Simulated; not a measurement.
# ZrPbO3 in I4/mcm, a phase reached by a soft mode: following an unstable mode

Aim: this structure of ZrPbO3 in I4/mcm, a phase reached by a soft mode is to be tested for unstable modes, and one is followed downhill.

Main program and level: unnamed code; DFT LDA, scalar-relativistic, plane waves, PAW; PAW set soft_1.

The structure was built from a prototype and need not be the compound's stable phase.

## Step 1: The starting structure

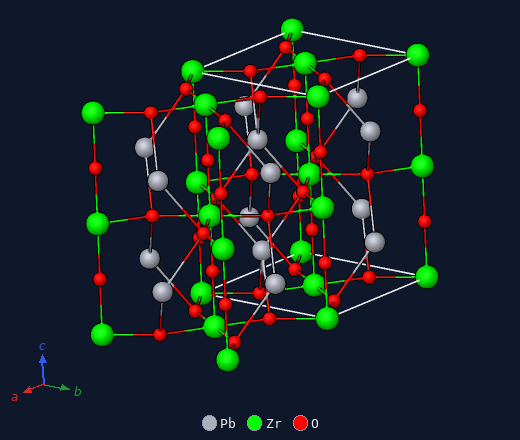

Start, viewed slightly off an axis; lead light grey, zirconium green, oxygen red. 2×1×1 cells are drawn. This picture shows the conventional cell, with its axes. Some periodic images of atoms are drawn too.

## Step 2: Modes at Γ

This phase was reached earlier by freezing in an unstable mode of a structure of higher symmetry and relaxing. Its zone-centre modes can show that it is still unstable.

File input.yaml:

```yaml
crystal:
  lattice:
    - [-2.8601501843, 2.8601501843, 4.1517477486]
    - [2.8601501843, -2.8601501843, 4.1517477486]
    - [2.8601501843, 2.8601501843, -4.1517477486]
  atoms:
    - { symbol: Pb, position: [0.75, 0.25, 0.5] }
    - { symbol: Pb, position: [0.25, 0.75, 0.5] }
    - { symbol: Zr, position: [0.0, 0.0, 0.0] }
    - { symbol: Zr, position: [0.5, 0.5, 0.0] }
    - { symbol: O, position: [0.6919149184, 0.1919149184, 0.8838298368] }
    - { symbol: O, position: [0.3080850816, 0.8080850816, 0.1161701633] }
    - { symbol: O, position: [0.75, 0.75, 0.0] }
    - { symbol: O, position: [0.25, 0.25, 0.0] }
    - { symbol: O, position: [0.1919149184, 0.3080850816, 0.5] }
    - { symbol: O, position: [0.8080850816, 0.6919149184, 0.5] }
kpoints:
  mp_grid: { grid: [8, 8, 8] }
hamiltonian:
  xc: lda
  pseudopotentials: { kind: paw, paw: { folder: soft_1 }, xc_functional: pbe }
scf:
  occupations: { method: fixed }
output:
  eigenvalues: true
phonons:
  method: dfpt
  dielectric: true
  rigid_motions: translations
```

Started as:

```sh
$ dft run input.yaml --threads 4 --pin off --max-ram 16384MiB --backend cpu --events-out ev --progress --plain --runs-dir out
```

Numbers of over 12 decimals in the logs are rounded to 6 here.

Log:

```text
Engine: dft, aarch64-unknown-linux-gnu
Pseudopotentials: kind: paw
Pseudopotential: Pb, paw, valence charge 14, recommended cutoff 420 eV (normal), soft_1/Pb.paw
Pseudopotential: Zr, paw, valence charge 12, recommended cutoff 420 eV (normal), soft_1/Zr.paw
Pseudopotential: O, paw, valence charge 6, recommended cutoff 420 eV (normal), soft_1/O.paw
Functional definition: SPW92
  exchange = slater_x
  correlation = pw_c
Crystal: 10 atoms, lattice volume = 135.853 Å³
Basis set: ecut = 420 eV, 2677 PW (Γ), exchange–correlation on 80×80×80 points (8 copies of the dense FFT grid, shifted against one another)
Bands: 54, of which v1, the nominal top of the filled ones, is band 44 counted from 1 (43 counted from 0)
Symmetry: 16 space group operations
k-points: 260 of 512 (irreducible under 1 space group operation, time reversal used)
Non-local potential: Pb, projectors of the file, l = 0: 2, l = 1: 2, l = 2: 2, l = 3: 1
Non-local potential: Zr, projectors of the file, l = 0: 3, l = 1: 2, l = 2: 2, l = 3: 1
Non-local potential: O, projectors of the file, l = 0: 2, l = 1: 2, l = 2: 1
PAW form: soft (Blöchl's): semilocal exchange-correlation on the pseudo side does not see the compensation charge
PAW frozen core: Pb, regenerated for the run's functional, and the local potential with it (the file was generated under x = pbe(κ = 0.804, μ = 0.219515), c = pbe(β = 0.066725))
PAW frozen core: Zr, regenerated for the run's functional, and the local potential with it (the file was generated under x = pbe(κ = 0.804, μ = 0.219515), c = pbe(β = 0.066725))
PAW frozen core: O, regenerated for the run's functional, and the local potential with it (the file was generated under x = pbe(κ = 0.804, μ = 0.219515), c = pbe(β = 0.066725))
PAW one-centre angular grid: Pb, 590 points (default); XC on 64 Gauss nodes
PAW one-centre angular grid: Zr, 590 points (default); XC on 64 Gauss nodes
PAW one-centre angular grid: O, 110 points (default); XC on 64 Gauss nodes
Initial density: superposition of atomic densities (chi_scale 0.1, normalization cell, long waves kept (reshape's long-wave potential 0.00 eV rms))
Initial wavefunctions: pseudopotential atomic-orbital guess
Functional: x = slater, c = lda
SCF iter   1: F=—  HF=-34707.295447 eV  |F-HF|=—  |Δ(HF+E_count)|=         —  Δρ=5.43e-2  dr2=6.58e0  ethr=3.10e-3  ⟨swp⟩=5.0  Hψ=44997  notcnv=0  defer=1863
preconditioner: auto → Resta (q_TF=auto, 2.538 Å⁻¹)  ε∞=4.5  [insulator: Δε(μ)=1.985 eV  Ē_g=15.630 eV  n_scr=34 (ndim 8)  ℏωp=29.2 eV  f_vac=0.000  ε∞_Penn≈4.5]
SCF iter   2: F=—  HF=-34705.671474 eV  |F-HF|=—  |Δ(HF+E_count)|=    1.62e0  Δρ=3.08e-2  dr2=1.93e0  ethr=3.10e-3  ⟨swp⟩=2.5  Hψ=24572  notcnv=0  defer=1515
SCF iter   3: F=—  HF=-34705.025292 eV  |F-HF|=—  |Δ(HF+E_count)|=   6.46e-1  Δρ=1.36e-2  dr2=2.73e-1  ethr=2.19e-3  ⟨swp⟩=2.8  Hψ=22530  notcnv=0  defer=1926
SCF iter   4: F=—  HF=-34704.962964 eV  |F-HF|=—  |Δ(HF+E_count)|=   6.23e-2  Δρ=4.44e-3  dr2=1.61e-2  ethr=3.10e-4  ⟨swp⟩=2.5  Hψ=22814  notcnv=0  defer=2064
SCF iter   5: F=—  HF=-34704.960236 eV  |F-HF|=—  |Δ(HF+E_count)|=   2.73e-3  Δρ=6.91e-4  dr2=7.60e-4  ethr=1.83e-5  ⟨swp⟩=2.0  Hψ=21724  notcnv=0  defer=2072
SCF iter   6: F=—  HF=-34704.960248 eV  |F-HF|=—  |Δ(HF+E_count)|=   1.26e-5  Δρ=5.67e-4  dr2=3.45e-4  ethr=8.64e-7  ⟨swp⟩=2.0  Hψ=22749  notcnv=0  defer=2052
SCF iter   7: F=—  HF=-34704.960185 eV  |F-HF|=—  |Δ(HF+E_count)|=   6.39e-5  Δρ=1.22e-4  dr2=2.08e-5  ethr=3.92e-7  ⟨swp⟩=2.0  Hψ=22244  notcnv=0  defer=1929
SCF iter   8: F=—  HF=-34704.960184 eV  |F-HF|=—  |Δ(HF+E_count)|=   1.08e-6  Δρ=2.28e-5  dr2=7.18e-7  ethr=2.36e-8  ⟨swp⟩=2.0  Hψ=19168  notcnv=0  defer=1061
SCF iter   9: F=—  HF=-34704.960183 eV  |F-HF|=—  |Δ(HF+E_count)|=   9.58e-7  Δρ=3.29e-6  dr2=2.14e-8  ethr=8.16e-10  ⟨swp⟩=2.1  Hψ=21709  notcnv=0  defer=879
SCF iter  10: F=—  HF=-34704.960183 eV  |F-HF|=—  |Δ(HF+E_count)|=   4.45e-9  Δρ=9.32e-7  dr2=1.32e-9  ethr=2.43e-11  ⟨swp⟩=2.0  Hψ=23056  notcnv=0  defer=879
SCF iter  11: F=-34704.960183 eV  HF=-34704.960183 eV  |F-HF|=4.37e-11  |Δ(HF+E_count)|=  8.73e-11  Δρ=2.48e-7  dr2=7.79e-11  ethr=1.00e-12  ⟨swp⟩=13.2  Hψ=103452  notcnv=0
SCF 1 converged in 11 iterations: F = -34704.960183 eV  dr2 = 7.79e-11
  greatest PAW one-centre occupation: 0.994 electrons in one spin orbital (limit 2), on the Zr atom at site 3 (counted from 0), in its partial waves of l = 0
NSCF: frozen V_eff on 3 k-points
DFPT response loops at Γ: preconditioner auto → Resta (q_TF=auto, 2.538 Å⁻¹)  ε∞=5.5 (no band partly filled); β = 1.00, the filter's whole step (`scf.mixing.beta` (0.50) is not read by the response loops at its default; to damp them type it under 1.00, their step now; it binds the ground state too); Broyden in place of MSR1
── the response to a field inside a basis, on 8×8×8 k-points: an SCF that follows is theirs, and a resumed run solves both again ──
Bands: 45, of which v1, the nominal top of the filled ones, is band 44 counted from 1 (43 counted from 0)
k-points: 56 of 512
Initial density: handed on by an earlier stage of this run
Initial wavefunctions: pseudopotential atomic-orbital guess (no wavefunctions were taken with the density)
Eigensolver: Dense (56 Hₖ)
SCF iter   1: F=—  HF=-34704.727270 eV  |F-HF|=—  |Δ(HF+E_count)|=         —  Δρ=5.54e-4  dr2=1.07e-4  ethr=1.00e-1
preconditioner: auto → Resta (q_TF=auto, 2.538 Å⁻¹)  ε∞=5.2  [insulator: Δε(μ)=2.145 eV  Ē_g=14.294 eV  n_scr=34 (ndim 8)  ℏωp=29.2 eV  f_vac=0.000  ε∞_Penn≈5.2]
SCF iter   2: F=—  HF=-34704.727302 eV  |F-HF|=—  |Δ(HF+E_count)|=   3.15e-5  Δρ=2.89e-4  dr2=3.38e-5  ethr=1.21e-7
SCF iter   3: F=—  HF=-34704.727318 eV  |F-HF|=—  |Δ(HF+E_count)|=   1.65e-5  Δρ=1.24e-4  dr2=1.13e-5  ethr=3.84e-8
SCF iter   4: F=—  HF=-34704.727316 eV  |F-HF|=—  |Δ(HF+E_count)|=   1.70e-6  Δρ=1.42e-5  dr2=1.34e-7  ethr=1.28e-8
SCF iter   5: F=-34704.727316 eV  HF=-34704.727316 eV  |F-HF|=7.43e-8  |Δ(HF+E_count)|=   4.05e-8  Δρ=9.19e-6  dr2=8.99e-8  ethr=1.53e-10
SCF 1 converged in 5 iterations: F = -34704.727316 eV  dr2 = 8.99e-8
DFPT response loops at Γ: preconditioner auto → Resta (q_TF=auto, 2.538 Å⁻¹)  ε∞=5.3 (no band partly filled); β = 1.00, the filter's whole step (`scf.mixing.beta` (0.50) is not read by the response loops at its default; to damp them type it under 1.00, their step now; it binds the ground state too); Broyden in place of MSR1
SCF converged after 11 iterations
Free energy (F): -34704.960183 eV
Harris-Foulkes:  -34704.960183 eV  (|F-HF|=4.37e-11)
Internal energy: -34704.960183 eV  (E = F + TS)
E sigma→0 (E₀):  -34704.960183 eV
Fermi energy:    10.564274 eV
--- Per-component energies (eV) ---
  E_band       = -193.157360
  E_kinetic    = 2227.427588
  E_local      = -4666.106476  (includes V_loc(G=0)·N_el)
  E_nonlocal   = 1096.225211
  E_hartree    = 1665.884363
  E_xc         = -1145.695426
  E_vxc        = -1194.783259  (∫ρ·V_xc dr)
  E_paw        = -26796.251828  (= ΣΔE_a)
  E_vpaw       = -987.693716  (= ΣTr[D̂ρ^β])
  E_aug_tail   = 0.004648  (compensation charges beyond the density's cutoff)
  E_ewald      = -7087.615345
  E_core_change = 1.167081  (= ΣΔE_core)
  E_smearing   = -0.000000  (= −TS)
  E_closure    = 0.000000  (closes the sum)
  Σ components = -34704.960183   (vs F -34704.960183, Δ=0.00e0)
--- Band table (eV; the first three rows and the last of 260) ---
  k-point 0: bands = [... 40 lower, 9.6291, 9.6705, 9.7416, 9.7416, 13.6719, 13.6719, 14.0468, 16.1471, ... 6 higher]
  k-point 1: bands = [... 40 lower, 9.5532, 9.6506, 9.7975, 9.8127, 13.6586, 13.9662, 14.3062, 15.7409, ... 6 higher]
  k-point 2: bands = [... 40 lower, 9.4770, 9.5226, 9.7390, 9.8513, 13.6299, 14.4092, 14.6013, 14.7871, ... 6 higher]
  k-point 259: bands = [... 40 lower, 9.1067, 9.5981, 9.5981, 10.5643, 14.0486, 14.3177, 14.6442, 14.6442, ... 6 higher]
--- Phonons (Γ-DFPT): 8 representative perturbations + reference, on 260 of 512 k-points (Σ response iterations 31) ---
  k mesh reduced under 1 symmetry operation, with k and −k counted as one. Each operation leaves every solved perturbation unchanged. A smaller set is not considered because the run solves the response to a homogeneous field
  ASR residual: 9.964e-5 → 0.000e0 eV/Å²; symmetrization residual: 6.024e-6 eV/Å²
  ASR residual per site (eV/Å²): 5.94e-5 5.94e-5 8.88e-5 8.88e-5 9.96e-5 9.96e-5 9.54e-5 9.54e-5 9.96e-5 9.96e-5
  Γ frequencies (cm⁻¹): -100.63 -100.63 -89.89 -62.08 -62.08 0.00 0.00 0.00 58.36 76.16 76.16 160.98 160.98 166.64 203.27 203.27 236.53 265.47 292.46 298.45 298.45 303.66 303.66 343.46 499.24 499.24 527.12 566.14 569.92 798.79
  ε∞ (high-frequency dielectric tensor):
        6.650695    -0.000000     0.000000
       -0.000000     6.650695    -0.000000
        0.000000    -0.000000     6.879337
  softest optical mode at Γ: -100.63 cm⁻¹; the repairs (sum rule, projections) moved no ω² at Γ by more than (2.25 cm⁻¹)²
  Born effective charges Z* (e; rows j = field, columns β = displacement):
    site 0:
         3.39624    0.00000   -0.00000
         0.00000    3.39624    0.00000
         0.00000   -0.00000    4.39003
    site 1:
         3.39624    0.00000    0.00000
         0.00000    3.39624    0.00000
         0.00000    0.00000    4.39003
    site 2:
         5.93363   -0.02235    0.00000
         0.02235    5.93363   -0.00000
         0.00000    0.00000    5.97368
    site 3:
         5.93363    0.02235    0.00000
        -0.02235    5.93363   -0.00000
         0.00000    0.00000    5.97368
    site 4:
        -3.43213    1.11503    0.00000
         1.11503   -3.43213   -0.00000
        -0.00000    0.00000   -2.75627
    site 5:
        -3.43213    1.11503   -0.00000
         1.11503   -3.43213   -0.00000
         0.00000   -0.00000   -2.75627
    site 6:
        -2.46561    0.00000    0.00000
         0.00000   -2.46561   -0.00000
         0.00000   -0.00000   -4.85117
    site 7:
        -2.46561    0.00000    0.00000
         0.00000   -2.46561   -0.00000
        -0.00000    0.00000   -4.85117
    site 8:
        -3.43213   -1.11503   -0.00000
        -1.11503   -3.43213    0.00000
         0.00000    0.00000   -2.75627
    site 9:
        -3.43213   -1.11503    0.00000
        -1.11503   -3.43213    0.00000
        -0.00000    0.00000   -2.75627
  Z* charge neutrality: 1.641e-2 e pre-enforcement
  solved inside a basis spanned on kpoints, on 8×8×8 k-points, its susceptibility summed on 12×12×14: ε∞ is read to err by 2.7e-2, Z* by 2.6e-2 e (field_mesh: kpoints solves on kpoints); Z* is corrected for what the basis lacks
  optical modes at Γ without the LO–TO term, one row a degenerate level:
      ω (cm⁻¹)  modes    IR ((D/Å)²/amu)
       -100.63      2             0.0000
        -89.89      1            55.4119
        -62.08      2            65.6074
         58.36      1             0.0000
         76.16      2             0.0000
        160.98      2            32.5285
        166.64      1            33.8250
[...]
optical modes at Γ + LO–TO along q̂ = [1.0000, 0.0000, 0.0000]:
      ω (cm⁻¹)  modes    IR ((D/Å)²/amu)
[...]
optical modes at Γ + LO–TO along q̂ = [0.0000, 1.0000, 0.0000]:
      ω (cm⁻¹)  modes    IR ((D/Å)²/amu)
[...]
optical modes at Γ + LO–TO along q̂ = [0.0000, 0.0000, 1.0000]:
      ω (cm⁻¹)  modes    IR ((D/Å)²/amu)
[...]
236.53      1             0.0000
        265.47      1             0.0000
        292.46      1             0.0000
        298.45      2            13.9148
        303.66      2             0.0000
        343.46      1             0.0000
        359.04      1            23.1925
        499.24      2            79.7900
        566.14      1             0.0000
        569.92      1             0.0000
        680.07      1           110.1413
        798.79      1             0.0000
```

Run time: 15 min. Hardware: 4 threads of Arm Neoverse V1, shared host; peak memory 6.9 GiB.

Numbers from this step:

```
gap on the k-mesh                                       : 2.013 eV
volume per atom                                         : 13.59 Å³
sum-rule residual before enforcement                    : 9.96e-5 eV/Å²
miss of the charge sum rule                             : 0.01641 e
estimated error of the dielectric tensor                : 0.02694
estimated error of the Born charges                     : 0.02649 e
point group                                             : 4/mmm
highest optical mode at the zone centre (no LO-TO term) : 798.8 cm⁻¹
lowest optical zone-centre mode                         : -100.6 cm⁻¹
mean high-frequency dielectric constant                 : 6.727
largest Born charge (third of the trace)                : 5.947 e
top of the zone-centre spectrum with the field          : 798.8 cm⁻¹
```

Without the LO-TO term. Patterns of degenerate modes are one choice out of their space. The modes at Γ (shares of kinetic energy by element, %) (negative means imaginary):

```csv
mode,frequency (cm⁻¹),symmetry,Pb %,Zr %,O %
1,-100.6,Eg,17,0,83
2,-100.6,Eg,17,0,83
3,-89.9,A2u,28,5,67
4,-62.1,Eu,27,7,65
5,-62.1,Eu,27,7,65
6,0.0,acoustic,60,26,14
7,0.0,acoustic,60,26,14
8,0.0,acoustic,60,26,14
9,58.4,B2g,99,0,1
10,76.2,Eg,81,0,19
11,76.2,Eg,81,0,19
12,161.0,Eu,12,53,34
13,161.0,Eu,12,53,34
14,166.6,A2u,12,65,23
15,203.3,Eu,0,19,80
16,203.3,Eu,0,19,80
17,236.5,B1u,0,0,100
18,265.5,A1g,0,0,100
19,292.5,A1u,0,100,0
20,298.4,Eu,0,90,9
21,298.4,Eu,0,90,9
22,303.7,Eg,1,0,99
23,303.7,Eg,1,0,99
24,343.5,B2g,1,0,99
25,499.2,Eu,0,4,96
26,499.2,Eu,0,4,96
27,527.1,A2u,0,4,96
28,566.1,B1g,0,0,100
29,569.9,A2g,0,0,100
30,798.8,A2g,0,0,100
```

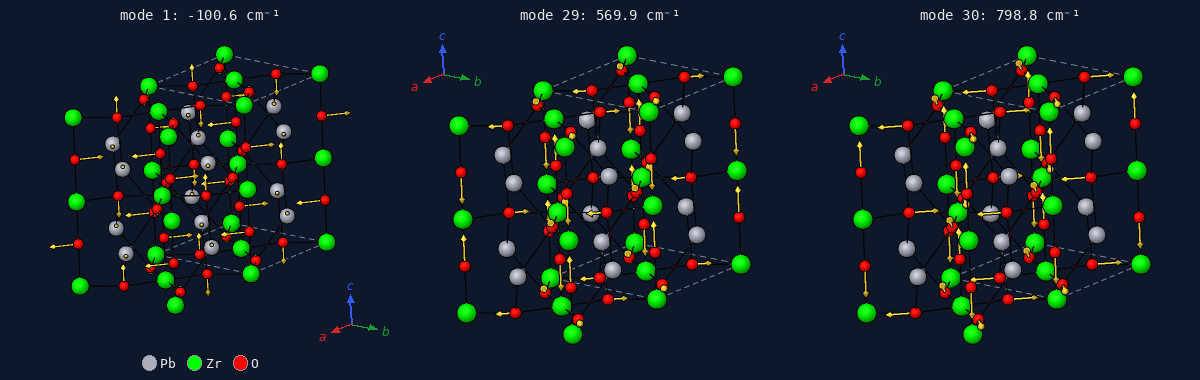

Displacement patterns of modes 1, 29 and 30 at Γ; arrows are exaggerated. 2×1×1 conventional cells are drawn. Some periodic images of atoms are drawn too.

Before it was imposed, the acoustic sum rule was missed by 1.0e-4 eV/Å² and the charge sum rule by 0.016 e. Small misses are needed for a sound result but don't prove that mesh and cutoff are converged. The lowest optical mode is imaginary, 100.6i cm⁻¹, so the energy falls along it.

## Step 3: The mode frozen in, largest atomic shift 0 Å

The mode followed lies at Γ with frequency 100.6i cm⁻¹ and is 2-fold degenerate, the softest among the wavevectors solved. At small amplitude the distorted cell has space group no. 15 by a symmetry search on the positions. The undistorted cell that holds it gives the zero of energy on the same k mesh.

input.yaml, as its differences from that of step 2:

```diff
@@ -22,8 +22,6 @@
 scf:
-  occupations: { method: fixed }
+  occupations: { method: gaussian, width: 0.02 }
 output:
+  forces: true
+  stress: true
   eigenvalues: true
-phonons:
-  method: dfpt
-  dielectric: true
-  rigid_motions: translations
```

Log:

```text
[...]
Crystal: 10 atoms, lattice volume = 135.853 Å³
Basis set: ecut = 420 eV, 2677 PW (Γ)
Bands: 54, of which v1, the nominal top of the filled ones, is band 44 counted from 1 (43 counted from 0)
Symmetry: 16 space group operations
[...]
k-points: 59 of 512
[...]
k-point 0: bands = [... 40 lower, 9.6290, 9.6705, 9.7416, 9.7416, 13.6719, 13.6719, 14.0468, 16.1471, ... 4 higher]
  k-point 1: bands = [... 40 lower, 9.5531, 9.6505, 9.7974, 9.8126, 13.6586, 13.9662, 14.3062, 15.7408, ... 4 higher]
  k-point 2: bands = [... 40 lower, 9.4769, 9.5226, 9.7390, 9.8513, 13.6299, 14.4092, 14.6013, 14.7871, ... 4 higher]
  k-point 58: bands = [... 40 lower, 9.1067, 9.5981, 9.5981, 10.5642, 14.0486, 14.3176, 14.6442, 14.6442, ... 4 higher]
[key lines of the parts left out:]
SCF converged after 8 iterations
Free energy (F): -34704.960177 eV
Fermi energy:    11.570654 eV
P = ⅓ Tr σ = -0.0065 GPa (-0.065 kbar)
```

Run time: 7.1 s. Hardware: 4 threads; peak memory 0.65 GiB.

This step gave:

```yaml
pressure: -0.006480 GPa
energy_from_the_undistorted_cell: 0 meV/atom
```

At this level the gap is 2.01 eV on the k-mesh of the self-consistent run, which can miss the band edges.

## Step 4: The mode frozen in, largest atomic shift 0.22 Å

The atoms are moved along the unstable eigenvector, the largest shift by 0.22 Å, with the cell fixed.

input.yaml, the sections that differ from step 3:

```yaml
crystal:
  lattice:
    - [-2.8601501843, 2.8601501843, 4.1517477486]
    - [2.8601501843, -2.8601501843, 4.1517477486]
    - [2.8601501843, 2.8601501843, -4.1517477486]
  atoms:
    - { symbol: Pb, position: [0.743829259, 0.25, 0.493829259] }
    - { symbol: Pb, position: [0.256170741, 0.75, 0.506170741] }
    - { symbol: Zr, position: [0.0, 0.0, 0.0] }
    - { symbol: Zr, position: [0.5, 0.5, 0.0] }
    - { symbol: O, position: [0.7061151929, 0.2061151929, 0.8838298368] }
    - { symbol: O, position: [0.2938848071, 0.7938848071, 0.1161701633] }
    - { symbol: O, position: [0.7115404811, 0.75, -0.0384595189] }
    - { symbol: O, position: [0.2884595189, 0.25, 0.0384595189] }
    - { symbol: O, position: [0.1777146439, 0.2938848071, 0.5] }
    - { symbol: O, position: [0.8222853561, 0.7061151929, 0.5] }
# kpoints, hamiltonian, scf, output: as in step 3
```

Log:

```text
[...]
Crystal: 10 atoms, lattice volume = 135.853 Å³
Basis set: ecut = 420 eV, 2677 PW (Γ)
Bands: 54, of which v1, the nominal top of the filled ones, is band 44 counted from 1 (43 counted from 0)
Symmetry: 4 space group operations
[...]
k-points: 150 of 512
[...]
k-point 0: bands = [... 40 lower, 9.6150, 9.6825, 9.7448, 9.7659, 13.6577, 13.6636, 14.0102, 16.0767, ... 4 higher]
  k-point 1: bands = [... 40 lower, 9.5496, 9.6414, 9.7169, 9.8964, 13.6508, 13.9532, 14.2662, 15.7594, ... 4 higher]
  k-point 2: bands = [... 40 lower, 9.4442, 9.5529, 9.6254, 9.9553, 13.6273, 14.4648, 14.6198, 14.7590, ... 4 higher]
  k-point 149: bands = [... 40 lower, 9.0255, 9.5474, 9.5757, 10.6287, 13.9725, 14.2969, 14.6278, 14.6362, ... 4 higher]
[key lines of the parts left out:]
SCF converged after 8 iterations
Free energy (F): -34704.993702 eV
Fermi energy:    11.701625 eV
P = ⅓ Tr σ = -0.2669 GPa (-2.669 kbar)
```

Elapsed: 18 s, on 4 threads; peak memory 0.98 GiB.

This step gave:

```
pressure                         : -0.2669 GPa
gap on the k-mesh                : 2.146 eV
energy from the undistorted cell : -3.352 meV/atom
```

The energy, extrapolated to zero smearing, is -3.35 meV/atom against the undistorted cell.

The run ends at a pressure of -0.27 GPa, with forces up to 0.19 eV/Å.

(Part 1 of 3 ends here.)

[Logs are printed without paths, hosts, clocks, repeated set-up lines and the standing remarks that a program may print on its own settings, such as how far it seeks lower states.]

[Hosts, paths, dates, database ids (printed as entryN), source tags and the programs' standing remarks are cut or masked in the printed files.]
